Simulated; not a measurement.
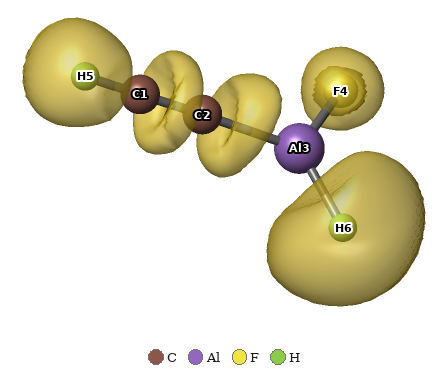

C$_{2}$H$_{2}$AlF. Isosurface of the ELF at 0.8 (yellow), seen at a tilt. Only the valence region is drawn (cores and ρ < 0.01 e/Å³ removed).

Geometry: PBE0-D3(BJ)/def2-SVP.

Level of theory: isolated molecule in a Gaussian basis; Kohn-Sham density functional theory, functional PBE0.

Input file:

```
crystal:
  periodic: [false, false, false]
  atoms:
    - {symbol: C, position_ang: [-1.649879, -1.237218, -0.992205]}
    - {symbol: C, position_ang: [-1.817247, -0.151590, -0.459304]}
    - {symbol: Al, position_ang: [-2.044316, 1.560323, 0.334049]}
    - {symbol: F, position_ang: [-3.053870, 1.680337, 1.650120]}
    - {symbol: H, position_ang: [-1.505394, -2.196671, -1.458877]}
    - {symbol: H, position_ang: [-1.340060, 2.869145, -0.173089]}
basis:
  gaussian:
    orbitals: def2-TZVPD
total_charge: 0
hamiltonian:
  xc: {name: PBE0}
output: {forces: true, orbitals: {seedname: orbitals}}
```

Launched as:

```sh
dft run input.yaml --threads 2 --pin off --max-ram 4350MiB --events-out events.jsonl --progress --plain --runs-dir runs
```

Q: Describe the localisation domains.

A: The ELF exceeds this value in one region between bonded C–C atoms (shared pairs), two regions around hydrogen nuclei, one lobe of the valence shell of C pointing towards Al (polar bonds) and one region wrapped around F (its valence shell).

Values along some short contacts:
C–C (1.22 Å): the ELF peaks at about 0.85 between the atoms (a multiple bond). Al–F (1.66 Å): the ELF peaks at about 0.85 in the valence shell of F, 0.6 Å from its nucleus, and is about 0.35 at the midpoint.

The run behind this (6 atoms in its input) took 3.9 s (wall time) on 2 threads of Intel Xeon at 2.7 GHz. The host was shared, so the time is rough. The program was a development build.
